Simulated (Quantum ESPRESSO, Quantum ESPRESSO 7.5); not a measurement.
**1T-HfTe2, 1 layer: parallel layout and speed**

Which layout of ranks, pools and threads suits 1T-HfTe2, 1 layer? The physics should not care; the clock does.

Main program and level: Quantum ESPRESSO 7.5; plane-wave DFT, PBE, GBRV ultrasoft pseudopotentials.

## Step 1: Set-up

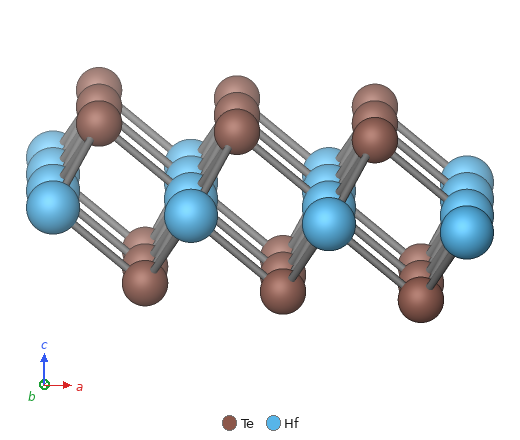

The cell as given, nearly edge on (tellurium brown, hafnium blue). 3×3×1 cells are drawn. Some periodic images of atoms are drawn too.

The cell holds 3 atoms: 2 Te and 1 Hf. Its edges and angles: a = 3.970 Å, b = 3.970 Å, c = 20.793 Å, α = 90.0°, β = 90.0°, γ = 120.0°. It derives from HfTe2. Vacuum lies along c.

Structure file:

```cif
data_structure
_symmetry_space_group_name_H-M 'P 1'
_symmetry_Int_Tables_number 1
_cell_length_a 3.9700
_cell_length_b 3.9700
_cell_length_c 20.7931
_cell_angle_alpha 90.000
_cell_angle_beta 90.000
_cell_angle_gamma 120.000
_cell_volume 283.81
loop_
_atom_site_label
_atom_site_type_symbol
_atom_site_fract_x
_atom_site_fract_y
_atom_site_fract_z
_atom_site_occupancy
Te1 Te 0.66667 0.33333 0.90879 1
Hf2 Hf 0.00000 0.00000 0.00000 1
Te3 Te 0.33333 0.66667 0.09121 1
```

## Step 2: Ground state: 4 ranks, 4 pools, 1 thread a rank

The first run is the reference of the series.

The input, c0.in:

```
&control
  prefix = 'c0'
  outdir = './out'
  pseudo_dir = './pseudo'
  calculation = 'scf'
  tprnfor = .true.
/
&system
  ibrav = 0
  nat = 3
  ntyp = 2
  ecutwfc = 40
  ecutrho = 200
  occupations = 'smearing'
  smearing = 'fd'
  degauss = 0.004
  assume_isolated = 'esm'
  esm_bc = 'bc1'
/
&electrons
  conv_thr = 1e-07
  mixing_beta = 0.4
  electron_maxstep = 120
  mixing_mode = 'local-TF'
/
ATOMIC_SPECIES
  Te  127.6000  te_pbe_v1.uspp.F.UPF
  Hf  178.4900  hf_pbe_v1.uspp.F.UPF
CELL_PARAMETERS angstrom
  3.97000000000000 0.00000000000000 0.00000000000000
  -1.98500000000000 3.43812085302422 0.00000000000000
  0.00000000000000 0.00000000000000 20.79314732994471
ATOMIC_POSITIONS crystal
  Te  0.666666666667 0.333333333333 -0.091211476304
  Hf  0.000000000000 0.000000000000 0.000000000000
  Te  0.333333333333 0.666666666667 0.091211476304
K_POINTS automatic
  6 6 1 0 0 0
```

On the command line:

```console
$ OMP_NUM_THREADS=1 mpirun -n 4 pw.x -nk 4 -in c0.in > c0.out
```

Output:

```text
Program PWSCF v.7.5 starts
[citation notice left out]

     Parallel version (MPI & OpenMP), running on       4 processor cores
     Number of MPI processes:                 4
     Threads/MPI process:                     1

     MPI processes distributed on     1 nodes
[...]
Current dimensions of program PWSCF are:
     Max number of different atomic species (ntypx) = 10
     Max number of k-points (npk) =  40000
     Max angular momentum in pseudopotentials (lmaxx) =  4
     Message from routine setup:
     using ibrav=0 with symmetry is DISCOURAGED, use correct ibrav instead

     K-points division:     npool     =       4
     Subspace diagonalization in iterative solution of the eigenvalue problem:
     a serial algorithm will be used

     G-vector sticks info
     --------------------
     sticks:   dense  smooth     PW     G-vecs:    dense   smooth      PW
     Sum         769     625    187                91413    65331   10533

     Using Slab Decomposition

     bravais-lattice index     =            0
     lattice parameter (alat)  =       7.5022  a.u.
     unit-cell volume          =    1915.2633 (a.u.)^3
     number of atoms/cell      =            3
     number of atomic types    =            2
     number of electrons       =        24.00
     number of Kohn-Sham states=           16
     kinetic-energy cutoff     =      40.0000  Ry
     charge density cutoff     =     200.0000  Ry
     scf convergence threshold =      1.0E-07
     mixing beta               =       0.4000
     number of iterations used =            8  local-TF  mixing
     Exchange-correlation= SLA  PW   PBE  PBE
                           (   1   4   3   4   0   0   0)

     Effective Screening Medium Method
     =================================
     Boundary Conditions: Vacuum-Slab-Vacuum
     total charge in unit cell        =   0.0000
     grid points for fit at edges     =        4

     celldm(1)=   7.502213  celldm(2)=   0.000000  celldm(3)=   0.000000
     celldm(4)=   0.000000  celldm(5)=   0.000000  celldm(6)=   0.000000

     crystal axes: (cart. coord. in units of alat)
               a(1) = (   1.000000   0.000000   0.000000 )
               a(2) = (  -0.500000   0.866025   0.000000 )
               a(3) = (   0.000000   0.000000   5.237569 )

     reciprocal axes: (cart. coord. in units 2 pi/alat)
               b(1) = (  1.000000  0.577350 -0.000000 )
               b(2) = (  0.000000  1.154701  0.000000 )
               b(3) = (  0.000000 -0.000000  0.190928 )

     PseudoPot. # 1 for Te read from file:
     ./pseudo/te_pbe_v1.uspp.F.UPF
     Pseudo is Ultrasoft + core correction, Zval =  6.0
     Generated by new atomic code, or converted to UPF format
     Using radial grid of  891 points,  5 beta functions with:
                l(1) =   0
                l(2) =   0
                l(3) =   1
                l(4) =   1
                l(5) =   2
     Q(r) pseudized with  6 coefficients,  rinner =    1.800   1.800   1.800
                                                       1.800   1.800

     PseudoPot. # 2 for Hf read from file:
     ./pseudo/hf_pbe_v1.uspp.F.UPF
     Pseudo is Ultrasoft + core correction, Zval = 12.0
     Generated by new atomic code, or converted to UPF format
     Using radial grid of  921 points,  8 beta functions with:
                l(1) =   0
                l(2) =   0
                l(3) =   0
                l(4) =   1
                l(5) =   1
                l(6) =   2
                l(7) =   2
                l(8) =   3
     Q(r) pseudized with  6 coefficients,  rinner =    1.200   1.200   1.200
                                                       1.200   1.200   1.200
                                                       1.200

     atomic species   valence    mass     pseudopotential
     Te                6.00   127.60000     Te( 1.00)
     Hf               12.00   178.49000     Hf( 1.00)

     12 Sym. Ops., with inversion, found

   Cartesian axes

     site n.     atom                  positions (alat units)
         1        Te     tau(   1) = (   0.5000000   0.2886751  -0.4777264  )
         2        Hf     tau(   2) = (   0.0000000   0.0000000   0.0000000  )
         3        Te     tau(   3) = (  -0.0000000   0.5773503   0.4777264  )

     number of k points=     7  Fermi-Dirac smearing, width (Ry)=  0.0040
                       cart. coord. in units 2pi/alat
        k(    1) = (   0.0000000   0.0000000   0.0000000), wk =   0.0555556
        k(    2) = (   0.0000000   0.1924501   0.0000000), wk =   0.3333333
        k(    3) = (   0.0000000   0.3849002   0.0000000), wk =   0.3333333
        k(    4) = (   0.0000000  -0.5773503   0.0000000), wk =   0.1666667
        k(    5) = (   0.1666667   0.2886751   0.0000000), wk =   0.3333333
        k(    6) = (   0.1666667   0.4811252   0.0000000), wk =   0.6666667
        k(    7) = (   0.3333333   0.5773503   0.0000000), wk =   0.1111111

     Dense  grid:    91413 G-vectors     FFT dimensions: (  36,  36, 180)

     Smooth grid:    65331 G-vectors     FFT dimensions: (  32,  32, 160)

     Estimated max dynamical RAM per process >     208.48 MB

     Estimated total dynamical RAM >     766.95 MB

     Check: negative core charge=   -0.000009

     Initial potential from superposition of free atoms

     starting charge      21.9996, renormalised to      24.0000

     negative rho (up, down):  1.159E-01 0.000E+00
     Starting wfcs are   21 randomized atomic wfcs

     total cpu time spent up to now is        2.7 secs

     per-process dynamical memory:    71.3 Mb

     Self-consistent Calculation

     iteration #  1     ecut=    40.00 Ry     beta= 0.40
     Davidson diagonalization with overlap
     ethr =  1.00E-02,  avg # of iterations =  3.4

     negative rho (up, down):  1.055E-01 0.000E+00

     total cpu time spent up to now is        3.7 secs

     total energy              =    -212.38827964 Ry
     estimated scf accuracy    <       0.97163491 Ry

     iteration #  2     ecut=    40.00 Ry     beta= 0.40
[...]
negative rho (up, down):  8.269E-02 0.000E+00

[...]
total energy              =    -211.90255083 Ry
     estimated scf accuracy    <       0.66499069 Ry

     iteration #  3     ecut=    40.00 Ry     beta= 0.40
[...]
negative rho (up, down):  8.681E-02 0.000E+00

[...]
total energy              =    -212.13265926 Ry
     estimated scf accuracy    <       0.31946246 Ry

     iteration #  4     ecut=    40.00 Ry     beta= 0.40
[...]
negative rho (up, down):  1.095E-01 0.000E+00

[...]
total energy              =    -212.08709055 Ry
     estimated scf accuracy    <       0.22527519 Ry

     iteration #  5     ecut=    40.00 Ry     beta= 0.40
[...]
negative rho (up, down):  1.297E-01 0.000E+00

[...]
total energy              =    -212.12943504 Ry
     estimated scf accuracy    <       0.04330936 Ry

     iteration #  6     ecut=    40.00 Ry     beta= 0.40
[...]
negative rho (up, down):  1.237E-01 0.000E+00

[...]
total energy              =    -212.14211347 Ry
     estimated scf accuracy    <       0.08561430 Ry

     iteration #  7     ecut=    40.00 Ry     beta= 0.40
[...]
negative rho (up, down):  1.155E-01 0.000E+00

[...]
total energy              =    -212.11911908 Ry
     estimated scf accuracy    <       0.04625322 Ry

     iteration #  8     ecut=    40.00 Ry     beta= 0.40
[...]
negative rho (up, down):  1.128E-01 0.000E+00

[...]
total energy              =    -212.13199480 Ry
     estimated scf accuracy    <       0.02212374 Ry

     iteration #  9     ecut=    40.00 Ry     beta= 0.40
[...]
negative rho (up, down):  1.116E-01 0.000E+00

[...]
total energy              =    -212.14079984 Ry
     estimated scf accuracy    <       0.00365924 Ry

     iteration # 10     ecut=    40.00 Ry     beta= 0.40
[...]
negative rho (up, down):  1.138E-01 0.000E+00

[...]
total energy              =    -212.15089482 Ry
     estimated scf accuracy    <       0.04653485 Ry

     iteration # 11     ecut=    40.00 Ry     beta= 0.40
[...]
negative rho (up, down):  1.132E-01 0.000E+00

[...]
total energy              =    -212.14323984 Ry
     estimated scf accuracy    <       0.03702845 Ry

     iteration # 12     ecut=    40.00 Ry     beta= 0.40
[...]
negative rho (up, down):  1.168E-01 0.000E+00

[...]
total energy              =    -212.13050080 Ry
     estimated scf accuracy    <       0.02316303 Ry

     iteration # 13     ecut=    40.00 Ry     beta= 0.40
[...]
c_bands:  1 eigenvalues not converged
[...]
negative rho (up, down):  1.142E-01 0.000E+00

[...]
total energy              =    -212.13556447 Ry
     estimated scf accuracy    <       0.00111852 Ry

     iteration # 14     ecut=    40.00 Ry     beta= 0.40
[...]
negative rho (up, down):  1.151E-01 0.000E+00

[...]
total energy              =    -212.13564321 Ry
     estimated scf accuracy    <       0.00020757 Ry

[...]
iteration # 18     ecut=    40.00 Ry     beta= 0.40
[...]
negative rho (up, down):  1.123E-01 0.000E+00

[...]
total energy              =    -212.13526703 Ry
     estimated scf accuracy    <       0.00001288 Ry

     iteration # 19     ecut=    40.00 Ry     beta= 0.40
[...]
negative rho (up, down):  1.123E-01 0.000E+00

[...]
total energy              =    -212.13525886 Ry
     estimated scf accuracy    <       0.00005826 Ry

     iteration # 20     ecut=    40.00 Ry     beta= 0.40
[...]
negative rho (up, down):  1.119E-01 0.000E+00

[...]
total energy              =    -212.13514459 Ry
     estimated scf accuracy    <       0.00014031 Ry

     iteration # 21     ecut=    40.00 Ry     beta= 0.40
[...]
negative rho (up, down):  1.120E-01 0.000E+00

[...]
total energy              =    -212.13514619 Ry
     estimated scf accuracy    <       0.00000135 Ry

     iteration # 22     ecut=    40.00 Ry     beta= 0.40
[...]
negative rho (up, down):  1.121E-01 0.000E+00

[...]
total energy              =    -212.13513899 Ry
     estimated scf accuracy    <       0.00000628 Ry

     iteration # 23     ecut=    40.00 Ry     beta= 0.40
[...]
negative rho (up, down):  1.121E-01 0.000E+00

[...]
total energy              =    -212.13513495 Ry
     estimated scf accuracy    <       0.00000028 Ry

     iteration # 24     ecut=    40.00 Ry     beta= 0.40
[...]
negative rho (up, down):  1.121E-01 0.000E+00

[...]
total energy              =    -212.13513336 Ry
     estimated scf accuracy    <       0.00000038 Ry

     iteration # 25     ecut=    40.00 Ry     beta= 0.40
[...]
negative rho (up, down):  1.121E-01 0.000E+00

[...]
End of self-consistent calculation

          k = 0.0000 0.0000 0.0000 (  8185 PWs)   bands (ev):

   -67.8761 -36.4255 -36.4255 -36.4005 -16.3824 -15.6344  -9.1526  -6.3296
    -6.3296  -6.3198  -4.2694  -4.2694  -3.8894  -3.6671  -3.6671  -1.3436

          k = 0.0000 0.1925 0.0000 (  8223 PWs)   bands (ev):

   -67.8757 -36.4405 -36.4292 -36.3975 -16.1281 -15.5159  -8.8358  -7.2622
    -6.2986  -6.1825  -5.8636  -5.0414  -4.0199  -3.1184  -2.9422  -1.7703

          k = 0.0000 0.3849 0.0000 (  8183 PWs)   bands (ev):

   -67.8750 -36.4698 -36.4363 -36.3917 -15.5315 -15.2423  -8.7058  -8.0056
    -7.5637  -6.4493  -6.3128  -5.4998  -4.5712  -2.5029  -2.4455  -0.9237

          k = 0.0000-0.5774 0.0000 (  8170 PWs)   bands (ev):

   -67.8747 -36.4842 -36.4398 -36.3889 -15.2146 -15.0262  -9.4477  -8.2714
    -7.2592  -6.6109  -6.5792  -5.5658  -4.7638  -2.1845  -2.0610  -1.6142

          k = 0.1667 0.2887 0.0000 (  8199 PWs)   bands (ev):

   -67.8752 -36.4597 -36.4373 -36.3932 -15.6928 -15.3213  -8.4167  -7.8097
    -7.3817  -6.4837  -6.3848  -5.8553  -3.6816  -3.3218  -2.3344  -1.7568

          k = 0.1667 0.4811 0.0000 (  8148 PWs)   bands (ev):

   -67.8747 -36.4768 -36.4473 -36.3889 -15.1864 -15.0728  -9.0113  -8.1447
    -7.2091  -7.0332  -6.8100  -6.5192  -3.7972  -2.6907  -2.1208  -1.6414

[...]
the Fermi energy is    -4.7432 ev

!    total energy              =    -212.13513491 Ry
     estimated scf accuracy    <       0.00000005 Ry
     smearing contrib. (-TS)   =      -0.00071402 Ry
     internal energy E=F+TS    =    -212.13442088 Ry

     The total energy is F=E-TS. E is the sum of the following terms:
     one-electron contribution =     440.68483217 Ry
     hartree contribution      =    -224.10909394 Ry
     xc contribution           =    -104.45656827 Ry
     ewald contribution        =    -324.25359085 Ry

     convergence has been achieved in  25 iterations

     negative rho (up, down):  1.121E-01 0.000E+00

     Forces acting on atoms (cartesian axes, Ry/au):

     atom    1 type  1   force =     0.00000000    0.00000000    0.03994099
     atom    2 type  2   force =     0.00000000    0.00000000    0.00000000
     atom    3 type  1   force =    -0.00000000   -0.00000000   -0.03994099

     Total force =     0.056485     Total SCF correction =     0.000499

[...]
=------------------------------------------------------------------------------=
   JOB DONE.
=------------------------------------------------------------------------------=
[...]
```

Run time: 31 s. Hardware: 4 MPI ranks of Intel Xeon 6975P-C (Granite Rapids), shared host; peak memory 0.59 GiB.

Read from the output:

```
free energy                                                    : -2886.2455 eV
energy at zero smearing                                        : -2886.2407 eV
Fermi energy                                                   : -4.743 eV
valence top, on the run's zero                                 : -4.269 eV
conduction bottom, on the run's zero                           : -4.764 eV
vacuum line at the lower end of the cell, over the Fermi level : 4.743 eV
vacuum line at the upper end of the cell, over the Fermi level : 4.743 eV
```

Electrostatic potential energy of an electron; zero at the Fermi level. The potential energy, planar mean by z:

```tsv
z (Å)	potential energy, planar mean (eV)
-10	4.74
-9	4.74
-8	4.74
-7	4.74
-6	4.74
-5	4.73
-4	4.60
-3	2.47
-2	17.8
-1	-1.81
0	-4.45
1	-1.81
2	17.8
3	2.47
4	4.60
5	4.73
6	4.74
7	4.74
8	4.74
9	4.74
10	4.74
```

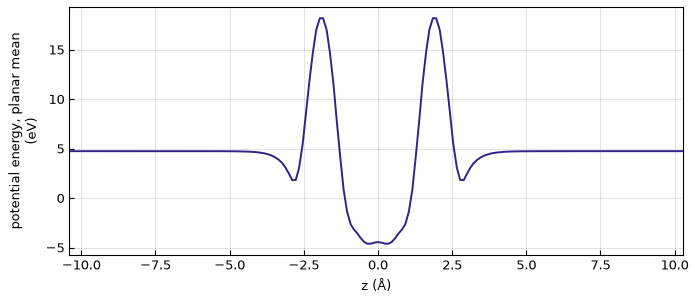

Potential energy, planar mean, plotted against z.

The program's own clock; routines nest. Time by routine:

```tsv
routine	wall time (s)	calls
PWSCF	29.94	1
electrons	26.83	1
c_bands	8.56	25
cegterg	6.62	50
mix_rho	6.14	25
sum_band	6.06	25
h_psi	5.67	370
vloc_psi	4.87	370
fftw	4.68	6212
newd	4.59	26
init_run	2.57	1
ffts	2.41	2783
v_of_rho	1.58	26
fft	1.15	347
```

By band count these two levels touch or overlap: there is no gap, and they are no band edges.

The vacuum levels are read from the outermost 0.7 Å of the cell on either side.

The run needed 25 iterations to bring the estimated error under 1e-07 Ry; the largest force on any atom, held or free, is 1.03 eV/Å.

Inside the slab this potential holds the local part of the pseudopotentials, which can be repulsive at the nuclei; only its value in the vacuum has a meaning of its own.

## Step 3: Ground state: 4 ranks, 2 pools, 1 thread a rank

c1.in, as its differences from the input of step 2:

```diff
@@ -1,3 +1,3 @@
 &control
-  prefix = 'c0'
+  prefix = 'c1'
   outdir = './out'
```

On the command line:

```console
$ OMP_NUM_THREADS=1 mpirun -n 4 pw.x -nk 2 -in c1.in > c1.out
```

Output:

```text
[banner, memory and clock lines left out]
Program PWSCF v.7.5 starts
[...]
Message from routine setup:
[...]
number of electrons       =        24.00
     number of Kohn-Sham states=           16
     kinetic-energy cutoff     =      40.0000  Ry
     charge density cutoff     =     200.0000  Ry
[...]
number of k points=     7  Fermi-Dirac smearing, width (Ry)=  0.0040
[...]
Dense  grid:    91413 G-vectors     FFT dimensions: (  36,  36, 180)
[...]
negative rho (up, down):  1.159E-01 0.000E+00
     Starting wfcs are   21 randomized atomic wfcs
[...]
negative rho (up, down):  1.055E-01 0.000E+00
[...]
estimated scf accuracy    <       0.97218940 Ry
[...]
negative rho (up, down):  8.269E-02 0.000E+00
[...]
estimated scf accuracy    <       0.66543142 Ry
[...]
negative rho (up, down):  8.828E-02 0.000E+00
[...]
estimated scf accuracy    <       0.29150723 Ry
[...]
negative rho (up, down):  1.137E-01 0.000E+00
[...]
estimated scf accuracy    <       0.17567531 Ry
[...]
negative rho (up, down):  1.297E-01 0.000E+00
[...]
estimated scf accuracy    <       0.03790839 Ry
[...]
negative rho (up, down):  1.223E-01 0.000E+00
[...]
estimated scf accuracy    <       0.05243555 Ry
[...]
negative rho (up, down):  1.140E-01 0.000E+00
[...]
estimated scf accuracy    <       0.02730162 Ry
[...]
negative rho (up, down):  1.116E-01 0.000E+00
[...]
estimated scf accuracy    <       0.01484035 Ry
[...]
negative rho (up, down):  1.131E-01 0.000E+00
[...]
estimated scf accuracy    <       0.00274371 Ry
[...]
negative rho (up, down):  1.129E-01 0.000E+00
[...]
estimated scf accuracy    <       0.02885168 Ry
[...]
negative rho (up, down):  1.129E-01 0.000E+00
[...]
estimated scf accuracy    <       0.02174149 Ry
[...]
negative rho (up, down):  1.180E-01 0.000E+00
[...]
estimated scf accuracy    <       0.00381584 Ry
[...]
negative rho (up, down):  1.149E-01 0.000E+00
[...]
estimated scf accuracy    <       0.00038526 Ry
[...]
negative rho (up, down):  1.117E-01 0.000E+00
[...]
estimated scf accuracy    <       0.00091883 Ry
[...]
negative rho (up, down):  1.123E-01 0.000E+00
[...]
estimated scf accuracy    <       0.00151754 Ry
[...]
negative rho (up, down):  1.121E-01 0.000E+00
[...]
estimated scf accuracy    <       0.00024502 Ry
[...]
negative rho (up, down):  1.122E-01 0.000E+00
[...]
estimated scf accuracy    <       0.00001024 Ry
[...]
negative rho (up, down):  1.122E-01 0.000E+00
[...]
estimated scf accuracy    <       0.00001495 Ry
[...]
negative rho (up, down):  1.122E-01 0.000E+00
[...]
estimated scf accuracy    <       0.00001029 Ry
[...]
negative rho (up, down):  1.122E-01 0.000E+00
[...]
estimated scf accuracy    <       0.00000126 Ry
[...]
negative rho (up, down):  1.122E-01 0.000E+00
[...]
estimated scf accuracy    <       0.00000681 Ry
[...]
negative rho (up, down):  1.121E-01 0.000E+00
[...]
estimated scf accuracy    <       0.00000210 Ry
[...]
negative rho (up, down):  1.121E-01 0.000E+00
[...]
estimated scf accuracy    <       0.00000031 Ry
[...]
negative rho (up, down):  1.121E-01 0.000E+00
[...]
the Fermi energy is    -4.7410 ev
!    total energy              =    -212.13513491 Ry
     estimated scf accuracy    <       0.00000003 Ry
     smearing contrib. (-TS)   =      -0.00071401 Ry
     internal energy E=F+TS    =    -212.13442090 Ry
[...]
one-electron contribution =     440.69010892 Ry
     hartree contribution      =    -224.11434627 Ry
     xc contribution           =    -104.45659271 Ry
     ewald contribution        =    -324.25359085 Ry
     convergence has been achieved in  24 iterations
     negative rho (up, down):  1.121E-01 0.000E+00
[...]
Total force =     0.056231     Total SCF correction =     0.000048
[...]
```

Wall time 23 s (4 MPI ranks); peak memory 0.92 GiB.

Numbers from this step:

- Fermi energy: -4.741 eV
- valence top, on the run's zero: -4.267 eV
- conduction bottom, on the run's zero: -4.762 eV
- vacuum line at the lower end of the cell, over the Fermi level: 4.741 eV
- vacuum line at the upper end of the cell, over the Fermi level: 4.741 eV

The program's own clock; routines nest. Time by routine:

```tsv
routine	wall time (s)	calls
PWSCF	22.08	1
electrons	20.48	1
c_bands	6.69	24
cegterg	5.8	96
sum_band	5.71	24
newd	4.38	25
h_psi	4.17	682
vloc_psi	3.37	682
fftw	3.18	12472
mix_rho	3	24
ffts	1.49	2590
init_run	1.2	1
v_of_rho	0.85	25
calbec	0.52	794
```

By band count these two levels touch or overlap: there is no gap, and they are no band edges.

Counted from each run's own zero (the Fermi level), the vacuum level differs from the first run's by -2 meV.

[end of part 1 of 3]

[Logs are printed without paths, hosts, clocks, repeated set-up lines and the standing remarks that a program may print on its own settings, such as how far it seeks lower states.]

[Hosts, paths, dates, database ids (printed as entryN), source tags and the programs' standing remarks are cut or masked in the printed files.]

[Maps of the electrostatic potential energy from the unnamed code leave out the sawtooth potential of an applied field or a dipole correction, so their vacuum need not be flat; planar profiles and work functions include it.]
